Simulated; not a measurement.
# B₂ClH₆NSi (SMILES BB(Cl)N[SiH3]): what the fields show

| atom | x (Å) | y (Å) | z (Å) |
| --- | --- | --- | --- |
| B | 0.4531 | 0.6967 | 2.3212 |
| B | 0.4692 | -0.0083 | 0.7686 |
| Cl | 1.8397 | -1.1597 | 0.4845 |
| N | -0.4338 | 0.1976 | -0.2815 |
| Si | -0.4708 | -0.4988 | -1.8980 |
| H | 1.0122 | 1.7250 | 2.5445 |
| H | -0.0886 | 0.1644 | 3.2393 |
| H | -1.1760 | 0.8405 | -0.0901 |
| H | -1.6368 | 0.1190 | -2.5567 |
| H | -0.6502 | -1.9577 | -1.8562 |
| H | 0.7474 | -0.1757 | -2.6548 |

The calculation used RHF/6-31G*.

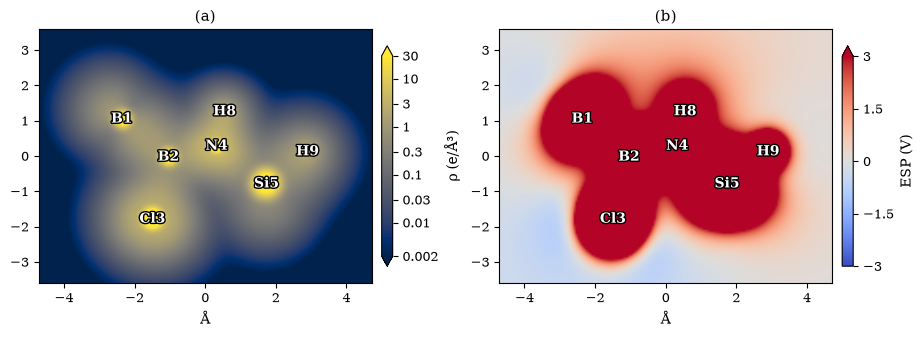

Figure 1. (a) total electron density; (b) molecular electrostatic potential on the plane of atoms B1, B2 and Cl3.

### Read the bonding off the picture.

- Atoms in the plane: B, Cl, N, Si and H.
- B–N (1.40 Å): ρ at the midpoint is about 2 e/Å³.
- B–B (1.71 Å): ρ is about 1.2 e/Å³ halfway.
- Si–N (1.76 Å): ρ at the midpoint is about 1 e/Å³.
- B–Cl (1.81 Å): ρ is about 1.2 e/Å³ halfway.
- N–H (1.00 Å): the density is about 2.8 e/Å³ at the midpoint.
- In this plane, outside the dense part of the molecule, the potential is most negative (−0.7 V) near Cl3.

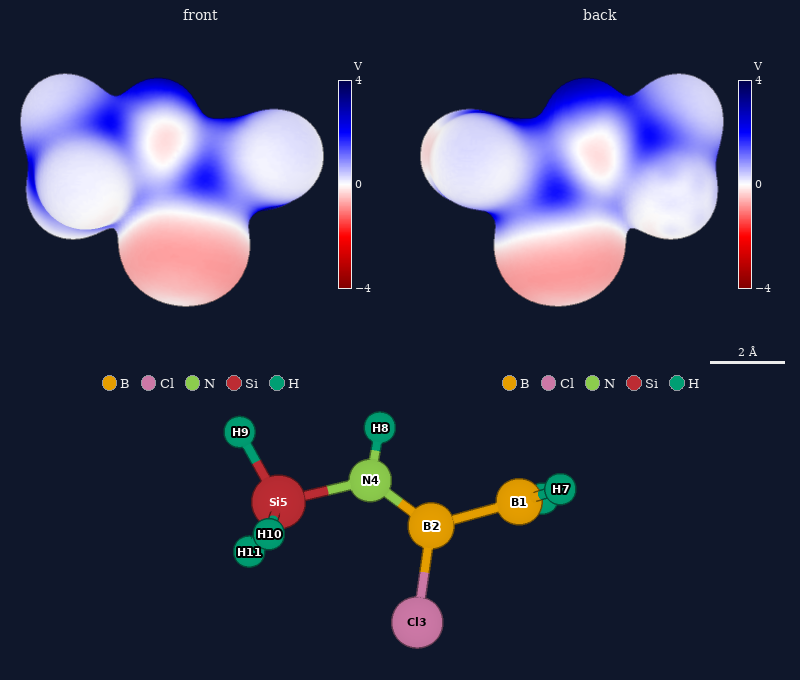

Figure 2. The electrostatic potential painted on the density surface at 0.004 e/bohr³, seen from the front and from behind; red is negative and blue positive. The bare structure is drawn below in the same view.

### Where is the surface potential most negative and most positive?

The most negative region (about −0.8 V, or −18 kcal/mol for a unit charge) lies over Cl3, the most positive (about +3.6 V, or +83 kcal/mol for a unit charge) over B1.

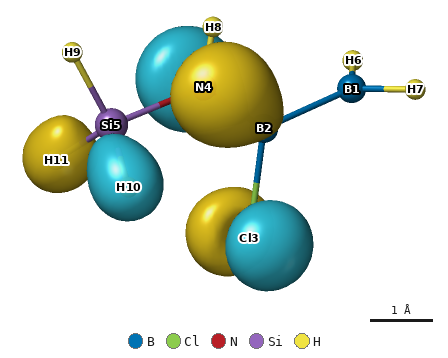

Figure 3. The HOMO−1 at ±0.15 Å⁻³ᐟ² (yellow and cyan are the two phases), seen at a tilt.

### What is the character of this orbital?

It lies mainly on N4 (about 40 %), Cl3 (about 20 %), Si5 (about 10 %), B2 (about 10 %), H10 (about 5 %) and H11 (about 5 %). Its energy is −11.51 eV.

The run behind this (11 atoms in its input) took 67 s (wall time) on one thread of Arm Neoverse V1, with a peak memory of 0.19 GiB. Launch command: `dft run input.yaml --threads 1 --pin off --max-ram 2048MiB --backend cpu --events-out ev --progress --plain --runs-dir out`. The host was shared, and the program was a development build.
